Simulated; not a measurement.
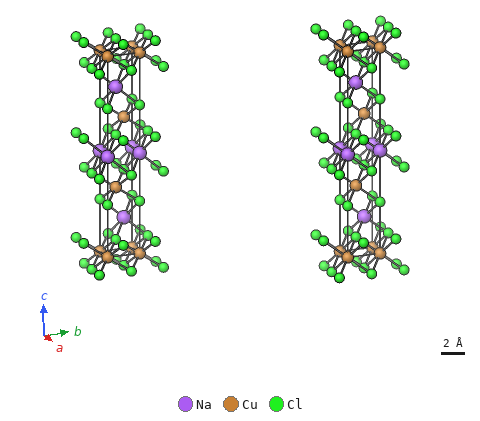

Two geometries of solid NaCuCl2 (a generated structure, set up in R-3m) (coarse preliminary run), drawn at one scale. One is the start of a relaxation, the other its converged end. Style: ball-and-stick. Shown: the conventional cell (3 times the calculation's cell), slightly off an axis. Lengths and directions refer to the drawn axes.

The calculation used an electronic-structure code, DFT PBEsol, scalar-relativistic, plane waves, PAW. (plane-wave cutoff 420 eV; k-point mesh 6 × 6 × 6; occupations gaussian; smearing width 0.1 eV; no spin polarisation; cell and atoms relaxed; force threshold 0.05 eV/Å; at most 80 steps)

**Which geometry has the lower energy?**

The left one is the relaxed one. The energy falls by 60.9 meV per atom in 3 accepted moves (4 points after the start). The largest force component goes from 1 to 0.0036 eV/Å. The pressure goes from −2.03 to 0.00 GPa. At 1 point the geometry stayed and the basis and grid were re-selected for the new cell (energy shift of 0.2 meV per atom at most each time). The largest moves relative to the cell, 0.20 Å, are those of Cl atoms. Cu and Na stay in place. The volume changes by −4.3 %, with a = b 3.788 → 3.752 Å (−0.9 %), c 18.556 → 18.103 Å (−2.4 %). Among the contacts that change: Cl–Cu 2.678 → 2.533 Å, Cl–Na 2.678 → 2.756 Å. Among the angles between lasting bonds that change: Na–Cl–Cu 180.0° → 173.0°, Cl–Cu–Cl 90.0° → 84.4°, Cl–Cu–Cl 90.0° → 95.6°. The space group stays R-3m (No. 166). The run took about 20 core-seconds on a shared host.
